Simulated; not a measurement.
Hf2O3

Input file:

```
crystal:
  lattice:
    - [5.118, 0.0, 0.0]
    - [0.0, 5.1857, 0.0]
    - [-0.8586630598, 0.0, 5.2138671406]
  atoms:
    - { symbol: Hf, position: [0.2755, 0.0397, 0.208] }
    - { symbol: Hf, position: [0.7245, 0.5397, 0.292] }
    - { symbol: Hf, position: [0.7245, 0.9603, 0.792] }
    - { symbol: Hf, position: [0.2755, 0.4603, 0.708] }
    - { symbol: O, position: [0.5513, 0.2581, 0.0199] }
    - { symbol: O, position: [0.5513, 0.2419, 0.5199] }
    - { symbol: O, position: [0.4487, 0.7419, 0.9801] }
    - { symbol: O, position: [0.9258, 0.8316, 0.1533] }
    - { symbol: O, position: [0.9258, 0.6684, 0.6533] }
    - { symbol: O, position: [0.0742, 0.1684, 0.8467] }
scf:
  occupations: { method: gaussian, width: 0.05 }
output:
  forces: true
  stress: true
  eigenvalues: true
  write_density: true
  write_potential: true
  elf: true
  volumetric_format: npy
hamiltonian:
  xc: pbe
basis:
  ecutwfc: 500
kpoints:
  mp_grid: { grid: [6, 6, 6] }
relax:
  f_tol: 0.005
  max_steps: 120
  cell: { stress_tol: 0.1 }
```

Launched as:

```sh
dft run input.yaml --threads 4 --pin off --max-ram 8192MiB --backend cpu --events-out ev --progress --plain --runs-dir out
```

Below, planes, directions and counts refer to the conventional cell (a = 5.07 Å, b = 5.22 Å, c = 5.22 Å, α = 88.94°, β = 81.93°, γ = 89.74°).

The fields are those of the relaxed geometry.

Space group P1; a generated structure, not necessarily the stable one.

These are results of DFT PBE, scalar-relativistic, plane waves, PAW, not measurements.

The density is the valence pseudo-density of a PAW calculation; it isn't the true density close to the nuclei.

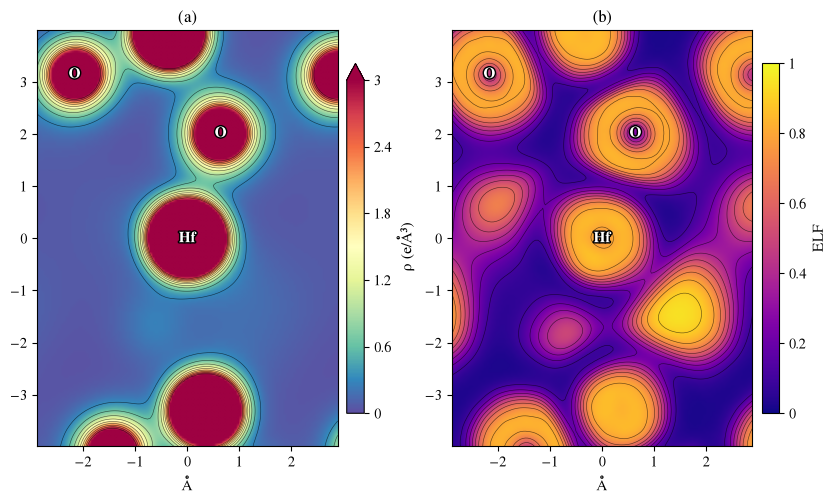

Figure 1. (a) valence charge density (pseudo); (b) ELF on the (011) plane of the conventional cell.

Question: What does the map show?

Answer:
- Atoms in the plane: Hf and O.
- Atoms just off the plane (Hf, 0.3 Å away) can leave unmarked features too.
- Hf–O (2.12 Å): the density is about 0.7 e/Å³ at the midpoint; the ELF peaks at about 0.85 in the valence shell of O, 0.6 Å from its nucleus, and drops to about 0.20 between the two atoms (no shared electron pair shows on this line).
- Between the atoms the lowest density in this plane is 0.03 e/Å³.
- The ELF has a maximum of about 0.95 in the space between the atoms, 2.1 Å from four Hf atoms, on no atom or two-centre bond.
- The features right at Hf lie inside the PAW spheres, where the map follows smoothed inner orbitals and isn't to be read closely.

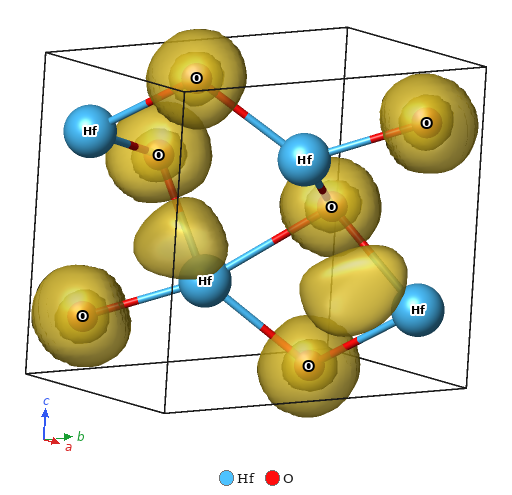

Figure 2. Isosurface of the ELF at 0.75 (yellow), seen at an oblique angle. Only the valence region is drawn (cores and ρ < 0.01 e/Å³ removed). Sticks mark near contacts.

Question: Describe the localisation domains.

Answer: The surface consists of six regions wrapped around O (the valence shell of each) and two pockets between the atoms, centred on no nucleus (multi-centre or interstitial), counted in one cell of 10 atoms. Any copies at cell faces, edges or corners count once. Along the contacts the grid gives the following. Hf–O (2.03 Å): the ELF peaks at about 0.85 in the valence shell of O, 0.6 Å from its nucleus, and drops to about 0.20 between the two atoms: no localised pair shows between them. Hf–O (2.07 Å): the ELF peaks at about 0.85 in the valence shell of O, 0.6 Å from its nucleus, and drops to about 0.20 between the two atoms; no shared electron pair shows on this line.

Question: Does the calculation give a band gap?

Answer: It is gapped, with a Kohn–Sham gap of 0.54 eV on the k-point mesh (the band edges may lie off the mesh, which would make the gap smaller).

Time and hardware: the PBE cell relaxation behind this (10 atoms in its input) took 21 min (wall time) on 4 threads of Arm Neoverse N1, with a peak memory of 1.6 GiB. The host was shared, so the time is rough. The program was a development build.
